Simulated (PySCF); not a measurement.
## Run report: C₅H₅F, excited-state calculation

The run: excited-state calculation of C₅H₅F. Method and program: TDDFT PBE0/ANO-RCC-VDZP, vertical, gas phase, core orbitals frozen in the response (PySCF 2.14.0).

The run did not end well. The geometry comes from this level: GFN2-xTB.

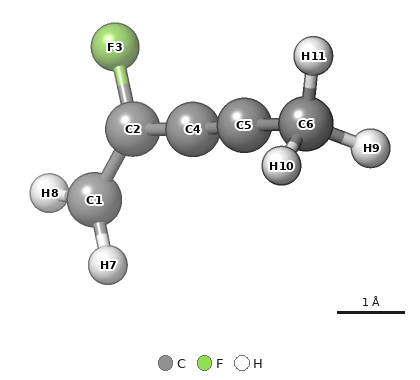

The input geometry (ball-and-stick view, seen at a tilt; atoms are numbered from 1 in the order of the input). Bond lengths as drawn: C–C 1.20 to 1.44 Å, C–F 1.36 Å and C–H 1.07 to 1.09 Å.

Input file
```
{"job": {"kind": "uv", "xc": "PBE0", "basis": "ANO-RCC-VDZP", "nstates": 6, "ntriplets": 2, "tda": false, "max_iter": 1, "scf": {"max_cycle": 53}}, "charge": 0, "multiplicity": 1}
C     -2.507686     0.395021    -0.056328
C     -1.323680     0.529563    -0.638517
F     -1.238551     1.095669    -1.868735
C     -0.081205     0.130906    -0.097742
C      1.006786    -0.185653     0.307434
C      2.288453    -0.582931     0.833956
H     -2.589417    -0.050568     0.916401
H     -3.404950     0.727801    -0.545141
H      2.386506    -1.667791     0.793397
H      2.383048    -0.257357     1.869744
H      3.086121    -0.131988     0.244498
```

The first line tells a small driver script what to run in PySCF; the rest is the geometry in Å.

Run as:
```bash
OMP_NUM_THREADS=1 python <driver script> task.json out
```

Output
```
final grid: 94504 points
cycle   1  E = -292.9891277850  dE =  8.538e-01  |g| = 5.210e-01  |ddm| = 4.635e+00
cycle   2  E = -292.9639302155  dE =  2.520e-02  |g| = 6.583e-01  |ddm| = 8.552e-01
cycle   3  E = -293.0457563913  dE = -8.183e-02  |g| = 9.551e-02  |ddm| = 5.014e-01
cycle   4  E = -293.0476852845  dE = -1.929e-03  |g| = 3.776e-02  |ddm| = 1.195e-01
cycle   5  E = -293.0479406572  dE = -2.554e-04  |g| = 2.050e-02  |ddm| = 4.900e-02
cycle   6  E = -293.0480436641  dE = -1.030e-04  |g| = 3.350e-03  |ddm| = 2.074e-02
cycle   7  E = -293.0480464870  dE = -2.823e-06  |g| = 1.193e-03  |ddm| = 4.288e-03
cycle   8  E = -293.0480468435  dE = -3.565e-07  |g| = 2.907e-04  |ddm| = 1.352e-03
cycle   9  E = -293.0480468620  dE = -1.850e-08  |g| = 1.096e-04  |ddm| = 3.886e-04
cycle  10  E = -293.0480468647  dE = -2.679e-09  |g| = 1.590e-05  |ddm| = 9.333e-05
cycle  11  E = -293.0480468648  dE = -6.150e-11  |g| = 5.735e-06  |ddm| = 1.614e-05
converged SCF energy = -293.0480468648

Static polarisability (au): isotropic 57.222, principal 31.255 44.490 95.923

Singlet excitations
state   eV       nm        f      main configurations
  1   5.6614    219.0   0.00061   H-1->L 0.93
  2   5.9184    209.5   0.00048   H->L+2 0.89
  3   6.1376    202.0   0.16024   H->L 0.61, H-1->L+2 0.23, H-2->L 0.15
  4   6.2365    198.8   0.00127   H->L+1 0.96
  5   6.8867    180.0   0.01032   H->L+3 0.96
  6   7.1930    172.4   0.00166   H-1->L+1 0.99

Triplet excitations (Tamm-Dancoff, eV): 3.4695 5.1426
```

Outcome

- outcome: not converged
- total energy: −293.048047 hartree
- HOMO: −6.86 eV
- LUMO: −0.57 eV
- dipole moment: 2.50 D
- mean polarisability: 57.22 a.u.
- lowest singlet excitation: 5.66 eV
- hardware: 1 CPU thread, shared host
- wall time: 8.6 s
- peak memory: 0.58 GiB

What went wrong

Some settings of this run were drawn to be unusual or wrong. The run did not converge. At least one of its steps failed, so the values that rest on that step are not results. Checks after the run noted: response equations did not converge.

Hardware used: one thread of Arm Neoverse V1. The machine was shared with other jobs.
